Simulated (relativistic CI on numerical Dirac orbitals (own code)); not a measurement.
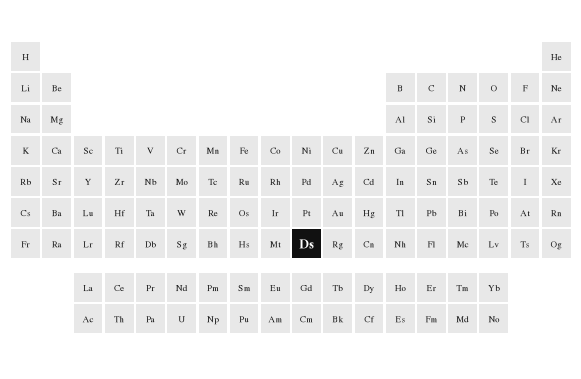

**Figure 1.** The place of darmstadtium in the periodic table.

# Ds³⁺: relativistic CI calculation

- system: Ds³⁺.
- method: Dirac-Coulomb-Breit CI, KLI orbitals optimised for each configuration, model QED (radiative potential, 1s self-energy scaled to tabulated hydrogen-like ionisation energies), numerical settings as typed (relativistic CI on numerical Dirac orbitals, in-house)

Input file:
```
atom Ds  Z=110  charge=3  electrons=107
nucleus A=282  rms_radius_fm=6.0522
hamiltonian dirac-coulomb  breit=on  qed=on  c_scale=1
orbitals kli  potential=per-configuration
slater_scale 1
correlation none
mixing on
grid step=0.0125 r_max=80.9
scf mixing=0.4 start=green max_iterations=1 tolerance=2e-08 node_fill=0.05
configurations
  [Rn] 5f14 6d5 7s2
  [Rn] 5f14 6d6 7s
  [Rn] 5f14 6d7
end
```

Hardware: 1 CPU thread, shared host.

Launched within a batch (the task file carries these settings):
```bash
python <driver script> task.json out
```

The program writes its results to a structured record and prints no log; tables and figures of this report are taken from that record.

What the run reported:

- outcome: not converged

What went wrong:

One thing in this input was made wrong on purpose: iterations. The run did not meet its convergence test, so its last values are not results. To bear in mind: SCF of 1s2 2s2 2p6 3s2 3p6 3d10 4s2 4p6 4d10 4f14 5s2 5p6 5d10 5f14 6s2 6p6 6d5 7s2 did not converge.
